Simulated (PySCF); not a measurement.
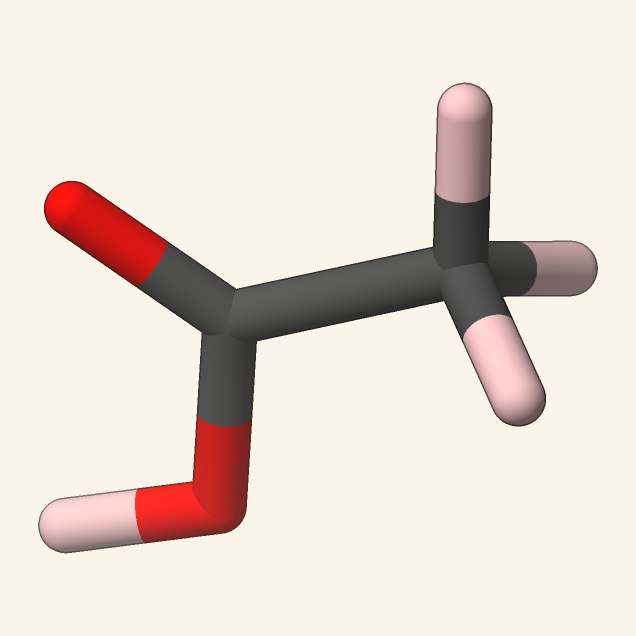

Stick drawing of a structure. Every bond is drawn as one stick, whatever its order. Colours: carbon dark grey, oxygen red, hydrogen pink.

Computed geometry: PBE0-D3(BJ)/def2-SVP optimisation. No frequency run is at hand to confirm it as a minimum.

> Give the formula.

C2H4O2, 8 atoms: 2 carbon, 4 hydrogen and 2 oxygen.

> Name functional groups in it.

Among them: carboxylic acid.

> Give a SMILES string for it.

CC(=O)O

> How many bonds of each kind are drawn?

3 C–H, 2 C–O, 1 C–C, 1 O–H.

The PBE0-D3(BJ)/def2-SVP geometry optimisation behind this (8 atoms in its input) took 16 s of wall time on one thread (processor not recorded).
